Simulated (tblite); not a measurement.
**Geometry relaxation of C₆H₇NSSi (part 1 of 3)**

C₆H₇NSSi, SMILES C1=C(n2cccc2)S[SiH2]1, computed with GFN2-xTB geometry optimisation, gas phase (tblite 0.8.0).

It belongs to a series of runs on one base structure; here: H on C replaced by N-pyrrolyl.

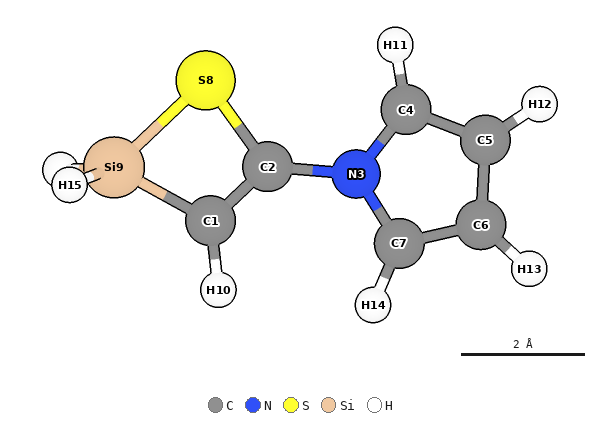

**Figure 1.** The structure as given in the input (ball-and-stick view, seen on its broad side; atoms are numbered from 1 in the order of the input). Bond lengths as drawn: C–C 1.28 to 1.39 Å, C–H 1.06 to 1.14 Å, C–N 1.33 to 1.45 Å, C–S 1.74 Å, C–Si 1.81 Å, H–Si 1.47 to 1.49 Å and S–Si 2.06 Å.

The input
```
{"job": {"kind": "relax", "xc": "GFN2-xTB", "basis": "xTB"}, "charge": 0, "multiplicity": 1}
C      1.827400     0.348900    -0.339500
C      0.808100    -0.023900     0.343700
N     -0.603600    -0.085300     0.011900
C     -1.527700    -0.508600     0.871500
C     -2.748600    -0.423600     0.210700
C     -2.521900     0.070200    -1.065000
C     -1.172600     0.273300    -1.148500
S      1.648700    -0.450900     1.808800
Si     3.285100     0.149700     0.707800
H      1.827500     0.745300    -1.407000
H     -1.470900    -0.876600     1.878100
H     -3.688000    -0.696000     0.622500
H     -3.219900     0.277200    -1.851800
H     -0.635700     0.656600    -2.020700
H      3.944700     1.432700     1.089500
H      4.239700    -0.880100     0.276500
```

The first line tells a small driver script what to run in tblite; the rest is the geometry in Å.

Command:
```bash
OMP_NUM_THREADS=1 python <driver script> task.json out
```

The program's output
```
step      E/eV     max force
  0    -660.03526    7.426
  1    -660.67888    4.506
  2    -660.93451    0.874
  3    -660.99004    0.697
  4    -661.04472    0.581
  5    -661.07441    0.637
  6    -661.11149    0.588
  7    -661.14598    0.553
  8    -661.17530    0.495
  9    -661.18891    0.292
 10    -661.19419    0.164
 11    -661.19906    0.209
 12    -661.20395    0.181
 13    -661.20802    0.187
 14    -661.21116    0.145
 15    -661.21366    0.150
 16    -661.21554    0.140
 17    -661.21664    0.073
 18    -661.21738    0.064
 19    -661.21818    0.077
 20    -661.21917    0.095
 21    -661.22022    0.088
 22    -661.22123    0.100
 23    -661.22228    0.091
 24    -661.22337    0.072
 25    -661.22432    0.074
 26    -661.22500    0.067
 27    -661.22552    0.059
 28    -661.22603    0.053
 29    -661.22646    0.049
 30    -661.22671    0.032
 31    -661.22685    0.030
 32    -661.22699    0.035
 33    -661.22717    0.037
 34    -661.22734    0.032
 35    -661.22744    0.022
 36    -661.22748    0.018
 37    -661.22752    0.016
 38    -661.22755    0.014
 39    -661.22757    0.009
```

Trajectory as extended XYZ (Å, eV, eV/Å), 40 frames, from step=0 to step=39
```
16
Properties=species:S:1:pos:R:3:forces:R:3 step=0 energy=-660.03526
C     1.8274    0.3489   -0.3395    1.5590   2.6640  -6.7540
C     0.8081   -0.0239    0.3437   -3.9590  -0.6150   0.2500
N    -0.6036   -0.0853    0.0119    4.1290   0.0800   1.3830
C    -1.5277   -0.5086    0.8715   -2.8170  -0.4700   0.1700
C    -2.7486   -0.4236    0.2107    0.3530  -0.3260   1.0260
C    -2.5219    0.0702   -1.0650    0.3970   0.2800  -0.5270
C    -1.1726    0.2733   -1.1485    0.0630   0.6230  -1.7780
S     1.6487   -0.4509    1.8088   -2.1170  -1.8320   4.3170
Si    3.2851    0.1497    0.7078    3.1030   0.8600  -0.3820
H     1.8275    0.7453   -1.4070   -0.3600  -0.4910   1.1470
H    -1.4709   -0.8766    1.8781    0.8130   0.1600  -0.1280
H    -3.6880   -0.6960    0.6225   -0.3820  -0.1110   0.1980
H    -3.2199    0.2772   -1.8518   -0.0900  -0.0590   0.0880
H    -0.6357    0.6566   -2.0207   -0.0190  -0.2600   0.7220
H     3.9447    1.4327    1.0895   -0.3800  -0.6130   0.0200
H     4.2397   -0.8801    0.2765   -0.2920   0.1110   0.2480
16
Properties=species:S:1:pos:R:3:forces:R:3 step=1 energy=-660.67888
C     1.8496    0.3870   -0.4359   -1.5060  -1.2040   2.7930
C     0.7516   -0.0327    0.3473    4.1510   1.0180  -1.4270
N    -0.5446   -0.0841    0.0317   -2.0440  -0.2050   0.0000
C    -1.5680   -0.5153    0.8740    0.5710   0.0440  -0.0550
C    -2.7436   -0.4282    0.2253   -0.7410  -0.0170  -0.2150
C    -2.5162    0.0742   -1.0726    0.8380   0.1540  -0.0550
C    -1.1717    0.2822   -1.1739    0.2350  -0.3000   0.8230
S     1.6185   -0.4771    1.8704   -1.1040  -0.4500   0.8610
Si    3.3294    0.1620    0.7023   -0.7440   0.4430  -0.9290
H     1.8224    0.7383   -1.3906   -0.3840   0.7770  -2.2640
H    -1.4593   -0.8744    1.8762    0.5860   0.0780   0.0190
H    -3.6935   -0.6976    0.6254   -0.2640  -0.0710   0.1300
H    -3.2212    0.2763   -1.8505   -0.1390  -0.0390   0.0260
H    -0.6359    0.6529   -2.0104    0.4190   0.1180  -0.1690
H     3.9392    1.4239    1.0898    0.0010  -0.0970   0.2690
H     4.2355   -0.8785    0.2801    0.1260  -0.2470   0.1950
16
Properties=species:S:1:pos:R:3:forces:R:3 step=2 energy=-660.93451
C     1.8363    0.3788   -0.4179    0.0400   0.1140  -0.2590
C     0.7888   -0.0229    0.3326    0.5140   0.0950  -0.1340
N    -0.5592   -0.0862    0.0340    0.0210  -0.0030   0.1210
C    -1.5667   -0.5156    0.8737    0.1360  -0.0200  -0.0050
C    -2.7508   -0.4290    0.2248   -0.2300   0.0660  -0.2640
C    -2.5067    0.0763   -1.0740    0.0750   0.0210   0.0330
C    -1.1691    0.2801   -1.1682    0.5010  -0.1240   0.4550
S     1.6032   -0.4849    1.8869   -0.7250  -0.2410   0.4240
Si    3.3268    0.1682    0.6919   -0.6130   0.1400  -0.4270
H     1.8177    0.7457   -1.4126   -0.3460   0.1780  -0.6430
H    -1.4517   -0.8733    1.8762    0.5530   0.0770   0.0060
H    -3.6969   -0.6985    0.6271   -0.3290  -0.0770   0.1210
H    -3.2228    0.2758   -1.8501    0.0180  -0.0530   0.1160
H    -0.6315    0.6537   -2.0110    0.3260   0.0310   0.0360
H     3.9386    1.4218    1.0927    0.0040  -0.0360   0.2420
H     4.2364   -0.8810    0.2825    0.0540  -0.1700   0.1780
16
Properties=species:S:1:pos:R:3:forces:R:3 step=3 energy=-660.99004
C     1.8362    0.3813   -0.4242    0.1800   0.2630  -0.6200
C     0.8003   -0.0203    0.3284   -0.2060  -0.1120   0.2070
N    -0.5582   -0.0865    0.0374    0.3060   0.0030   0.1580
C    -1.5660   -0.5163    0.8736   -0.0510  -0.0170  -0.0470
C    -2.7556   -0.4281    0.2208   -0.0050  -0.0060   0.0070
C    -2.5038    0.0771   -1.0740    0.2060   0.0310   0.0320
C    -1.1600    0.2781   -1.1607    0.2220  -0.0270   0.1210
S     1.5872   -0.4914    1.8993   -0.5080  -0.0610   0.0060
Si    3.3178    0.1720    0.6828   -0.3750  -0.0020  -0.1880
H     1.8109    0.7495   -1.4261   -0.3230   0.0850  -0.3810
H    -1.4405   -0.8717    1.8762    0.4870   0.0730  -0.0100
H    -3.7033   -0.7000    0.6295   -0.1820  -0.0270   0.0350
H    -3.2228    0.2748   -1.8479    0.0610  -0.0350   0.0890
H    -0.6253    0.6542   -2.0100    0.2670  -0.0250   0.1690
H     3.9383    1.4205    1.0973   -0.0320  -0.0770   0.2160
H     4.2372   -0.8842    0.2861   -0.0480  -0.0650   0.2050
16
Properties=species:S:1:pos:R:3:forces:R:3 step=4 energy=-661.04472
C     1.8379    0.3887   -0.4424   -0.1300   0.1890  -0.5340
C     0.8111   -0.0194    0.3277   -0.4770  -0.1330   0.2030
N    -0.5520   -0.0871    0.0450    0.2810   0.0060   0.0650
C    -1.5674   -0.5174    0.8722   -0.0040  -0.0520   0.1200
C    -2.7606   -0.4281    0.2187    0.1630  -0.0460   0.1730
C    -2.4932    0.0792   -1.0736    0.0250  -0.0070   0.0360
C    -1.1474    0.2756   -1.1514    0.1110   0.0830  -0.1710
S     1.5579   -0.4997    1.9127   -0.1930   0.1560  -0.4830
Si    3.3015    0.1762    0.6687   -0.0140  -0.1060   0.0710
H     1.7959    0.7562   -1.4514   -0.2810  -0.0120  -0.1000
H    -1.4173   -0.8683    1.8759    0.3440   0.0760  -0.0780
H    -3.7135   -0.7021    0.6325    0.0510   0.0470  -0.0930
H    -3.2215    0.2730   -1.8439    0.1890  -0.0220   0.1050
H    -0.6125    0.6539   -2.0044    0.2130  -0.0680   0.2680
H     3.9370    1.4167    1.1072   -0.1010  -0.1660   0.1780
H     4.2365   -0.8887    0.2950   -0.1760   0.0550   0.2400
16
Properties=species:S:1:pos:R:3:forces:R:3 step=5 energy=-661.07441
C     1.8338    0.3946   -0.4585   -0.2180   0.0700  -0.2520
C     0.8142   -0.0196    0.3285   -0.4370  -0.0530   0.0190
N    -0.5463   -0.0876    0.0501    0.0410  -0.0030  -0.0350
C    -1.5668   -0.5191    0.8742    0.0630   0.0040   0.0280
C    -2.7616   -0.4287    0.2199    0.2770  -0.0370   0.1880
C    -2.4869    0.0802   -1.0727    0.1630  -0.0350   0.1350
C    -1.1371    0.2754   -1.1479   -0.1700   0.0250  -0.0860
S     1.5365   -0.5022    1.9125    0.0080   0.2210  -0.5970
Si    3.2911    0.1774    0.6609    0.0420  -0.0880   0.0890
H     1.7818    0.7607   -1.4700   -0.2600  -0.0500   0.0170
H    -1.3972   -0.8648    1.8742    0.2570   0.0320   0.0030
H    -3.7187   -0.7024    0.6327    0.1620   0.0760  -0.1390
H    -3.2172    0.2715   -1.8395    0.1780   0.0010   0.0440
H    -0.6008    0.6527   -1.9968    0.2430  -0.0350   0.1870
H     3.9343    1.4114    1.1164   -0.1370  -0.2020   0.1590
H     4.2331   -0.8905    0.3047   -0.2120   0.0740   0.2400
16
Properties=species:S:1:pos:R:3:forces:R:3 step=6 energy=-661.11149
C     1.8235    0.4024   -0.4813   -0.2440  -0.0910   0.1570
C     0.8126   -0.0198    0.3275   -0.2320   0.1050  -0.3250
N    -0.5409   -0.0883    0.0553   -0.2230  -0.0060  -0.1500
C    -1.5633   -0.5206    0.8763    0.2040  -0.0010   0.1270
C    -2.7573   -0.4299    0.2239    0.2040  -0.0450   0.1890
C    -2.4744    0.0807   -1.0679   -0.0840  -0.0520   0.0720
C    -1.1279    0.2744   -1.1424   -0.0740   0.0630  -0.1390
S     1.5090   -0.5010    1.9007    0.2400   0.2090  -0.4950
Si    3.2765    0.1777    0.6513    0.0010  -0.0070   0.0060
H     1.7579    0.7658   -1.4947   -0.2240  -0.0800   0.1210
H    -1.3656   -0.8599    1.8729    0.1310  -0.0020   0.0420
H    -3.7222   -0.7014    0.6302    0.3020   0.1030  -0.1710
H    -3.2083    0.2696   -1.8332    0.2100   0.0080   0.0460
H    -0.5797    0.6510   -1.9841    0.1790  -0.0340   0.1620
H     3.9280    1.4003    1.1319   -0.1740  -0.2180   0.1390
H     4.2245   -0.8920    0.3223   -0.2170   0.0470   0.2180
16
Properties=species:S:1:pos:R:3:forces:R:3 step=7 energy=-661.14598
C     1.8101    0.4082   -0.4998   -0.1560  -0.1420   0.3100
C     0.8052   -0.0182    0.3206    0.0140   0.2060  -0.5130
N    -0.5397   -0.0889    0.0569   -0.3620   0.0080  -0.2330
C    -1.5553   -0.5223    0.8817    0.1760   0.0310   0.0460
C    -2.7497   -0.4318    0.2311    0.2190   0.0080   0.0540
C    -2.4668    0.0799   -1.0624    0.0930  -0.0610   0.1450
C    -1.1188    0.2752   -1.1405   -0.3280  -0.0240   0.0020
S     1.4890   -0.4954    1.8790    0.3810   0.1140  -0.1890
Si    3.2617    0.1776    0.6425   -0.0680   0.0820  -0.0930
H     1.7311    0.7686   -1.5146   -0.1690  -0.0920   0.1800
H    -1.3337   -0.8554    1.8723    0.0560  -0.0520   0.1470
H    -3.7194   -0.6984    0.6245    0.2790   0.0730  -0.1030
H    -3.1955    0.2679   -1.8260    0.0730   0.0330  -0.0590
H    -0.5568    0.6485   -1.9687    0.1710   0.0210   0.0110
H     3.9188    1.3858    1.1492   -0.1900  -0.1890   0.1220
H     4.2123   -0.8926    0.3430   -0.1880  -0.0160   0.1730
16
Properties=species:S:1:pos:R:3:forces:R:3 step=8 energy=-661.17530
C     1.7969    0.4116   -0.5128   -0.0040  -0.1020   0.2440
C     0.7949   -0.0141    0.3068    0.1900   0.1870  -0.4170
N    -0.5435   -0.0889    0.0534   -0.2480   0.0100  -0.1630
C    -1.5456   -0.5232    0.8874    0.1620   0.0190   0.0630
C    -2.7378   -0.4331    0.2382    0.0390   0.0020   0.0150
C    -2.4587    0.0779   -1.0546   -0.1930  -0.0240  -0.0440
C    -1.1185    0.2757   -1.1397   -0.0490   0.0320  -0.0840
S     1.4808   -0.4876    1.8550    0.3690   0.0010   0.1170
Si    3.2481    0.1784    0.6345   -0.1110   0.1250  -0.1560
H     1.7052    0.7685   -1.5258   -0.1020  -0.0570   0.1130
H    -1.3057   -0.8526    1.8747    0.0060  -0.0620   0.1560
H    -3.7114   -0.6943    0.6175    0.2120   0.0300  -0.0140
H    -3.1831    0.2672   -1.8212    0.0050   0.0200  -0.0450
H    -0.5342    0.6467   -1.9552    0.0390   0.0130  -0.0110
H     3.9071    1.3699    1.1662   -0.1770  -0.1100   0.1110
H     4.1978   -0.8932    0.3640   -0.1410  -0.0860   0.1140
16
Properties=species:S:1:pos:R:3:forces:R:3 step=9 energy=-661.18891
C     1.7920    0.4117   -0.5151    0.0980   0.0000   0.0100
C     0.7895   -0.0099    0.2949    0.1630   0.0550  -0.0820
N    -0.5483   -0.0886    0.0485    0.0060   0.0300  -0.0880
C    -1.5386   -0.5232    0.8914    0.0570   0.0150   0.0120
C    -2.7308   -0.4338    0.2425    0.0280   0.0360  -0.0790
C    -2.4606    0.0763   -1.0523    0.0040  -0.0040  -0.0130
C    -1.1199    0.2772   -1.1429   -0.1540  -0.0220  -0.0020
S     1.4872   -0.4828    1.8441    0.2210  -0.0400   0.1860
Si    3.2417    0.1801    0.6300   -0.0600   0.0860  -0.1320
H     1.6931    0.7663   -1.5253   -0.0580  -0.0090  -0.0010
H    -1.2952   -0.8528    1.8785    0.0090  -0.0450   0.1120
H    -3.7027   -0.6917    0.6138    0.0590  -0.0250   0.0850
H    -3.1773    0.2674   -1.8202   -0.1320   0.0250  -0.1060
H    -0.5248    0.6459   -1.9493    0.0110   0.0380  -0.0880
H     3.8985    1.3611    1.1751   -0.1420  -0.0270   0.1120
H     4.1885   -0.8944    0.3748   -0.1110  -0.1130   0.0740
16
Properties=species:S:1:pos:R:3:forces:R:3 step=10 energy=-661.19419
C     1.7926    0.4118   -0.5157    0.0870   0.0400  -0.0940
C     0.7898   -0.0080    0.2902    0.0920  -0.0230   0.0960
N    -0.5492   -0.0879    0.0453    0.1060   0.0170   0.0000
C    -1.5357   -0.5229    0.8929    0.0210   0.0180  -0.0240
C    -2.7280   -0.4334    0.2426    0.0180   0.0090  -0.0120
C    -2.4615    0.0758   -1.0520   -0.1090   0.0140  -0.0900
C    -1.1236    0.2775   -1.1446    0.0450   0.0170  -0.0520
S     1.4942   -0.4818    1.8437    0.1190  -0.0230   0.1100
Si    3.2396    0.1820    0.6269    0.0170   0.0330  -0.0780
H     1.6889    0.7652   -1.5241   -0.0380   0.0160  -0.0640
H    -1.2927   -0.8537    1.8816    0.0070  -0.0180   0.0420
H    -3.6987   -0.6913    0.6141    0.0210  -0.0360   0.1020
H    -3.1781    0.2680   -1.8219   -0.1120   0.0080  -0.0540
H    -0.5223    0.6464   -1.9492   -0.0530   0.0170  -0.0530
H     3.8934    1.3581    1.1794   -0.1160   0.0160   0.1130
H     4.1837   -0.8967    0.3791   -0.1050  -0.1050   0.0580
16
Properties=species:S:1:pos:R:3:forces:R:3 step=11 energy=-661.19906
C     1.7943    0.4125   -0.5178    0.0310   0.0530  -0.1410
C     0.7926   -0.0066    0.2879    0.0090  -0.0730   0.1960
N    -0.5483   -0.0871    0.0428    0.1600   0.0140   0.0380
C    -1.5327   -0.5223    0.8935    0.0230   0.0060  -0.0050
C    -2.7253   -0.4330    0.2427   -0.0170   0.0010  -0.0050
C    -2.4644    0.0756   -1.0537    0.0010   0.0200  -0.0570
C    -1.1253    0.2781   -1.1469    0.0420   0.0060  -0.0260
S     1.5018   -0.4815    1.8458    0.0330   0.0100  -0.0060
Si    3.2382    0.1843    0.6224    0.0970  -0.0190  -0.0110
H     1.6843    0.7648   -1.5252   -0.0190   0.0290  -0.0930
H    -1.2901   -0.8548    1.8850   -0.0090   0.0220  -0.0670
H    -3.6949   -0.6917    0.6165    0.0130  -0.0360   0.1030
H    -3.1808    0.2686   -1.8243   -0.1030  -0.0030  -0.0270
H    -0.5212    0.6470   -1.9500   -0.0770   0.0130  -0.0520
H     3.8866    1.3558    1.1857   -0.0890   0.0500   0.1100
H     4.1773   -0.9008    0.3841   -0.0950  -0.0920   0.0440
16
Properties=species:S:1:pos:R:3:forces:R:3 step=12 energy=-661.20395
C     1.7957    0.4143   -0.5230   -0.0340   0.0300  -0.0920
C     0.7970   -0.0059    0.2880   -0.0250  -0.0680   0.1660
N    -0.5447   -0.0860    0.0408    0.1030  -0.0030   0.0710
C    -1.5284   -0.5216    0.8944   -0.0430   0.0240  -0.0890
C    -2.7229   -0.4326    0.2426    0.0560  -0.0060   0.0370
C    -2.4658    0.0759   -1.0560    0.0080   0.0120  -0.0220
C    -1.1263    0.2784   -1.1490    0.1110   0.0090  -0.0090
S     1.5091   -0.4812    1.8478   -0.0270   0.0420  -0.1110
Si    3.2375    0.1869    0.6162    0.1330  -0.0440   0.0350
H     1.6774    0.7654   -1.5300    0.0000   0.0280  -0.0850
H    -1.2855   -0.8552    1.8872   -0.0180   0.0420  -0.1220
H    -3.6904   -0.6928    0.6210    0.0100  -0.0320   0.0910
H    -3.1855    0.2691   -1.8271   -0.0350  -0.0210   0.0420
H    -0.5200    0.6480   -1.9515   -0.1080   0.0020  -0.0380
H     3.8770    1.3535    1.1956   -0.0610   0.0720   0.1000
H     4.1681   -0.9074    0.3916   -0.0700  -0.0870   0.0260
```

The GFN2-xTB geometry optimisation behind this (16 atoms in its input) took 0.6 s on one thread of Arm Neoverse N1, with a peak memory of 0.18 GiB. The host was shared with other jobs, which can slow a run.
